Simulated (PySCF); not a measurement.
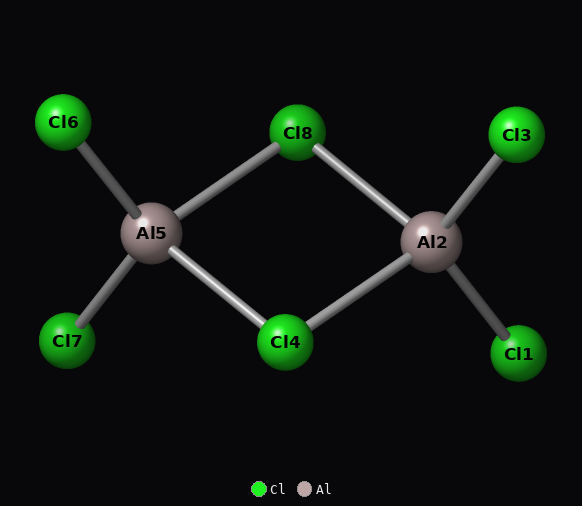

Atoms carry their numbers in the input. The geometry was computed by an optimisation with PBE0-D3(BJ)/def2-SVP. No frequency run is at hand to confirm it as a minimum.

Give these bond angles: Cl1–Al2–Cl3, Cl1–Al2–Cl4, Cl3–Al2–Cl4, Cl4–Al2–Cl8, Cl6–Al5–Cl7, Cl4–Al5–Cl6, Cl4–Al5–Cl7, Al2–Cl4–Al5.

```tsv
angle	degrees
Cl1–Al2–Cl3	123.6
Cl1–Al2–Cl4	109.6
Cl3–Al2–Cl4	109.4
Cl4–Al2–Cl8	90.9
Cl6–Al5–Cl7	123.6
Cl4–Al5–Cl6	109.6
Cl4–Al5–Cl7	108.8
Al2–Cl4–Al5	89.1
```

Time and hardware: the PBE0-D3(BJ)/def2-SVP geometry optimisation behind this (8 atoms in its input) took 1.7 min of wall time on one thread (processor not recorded).
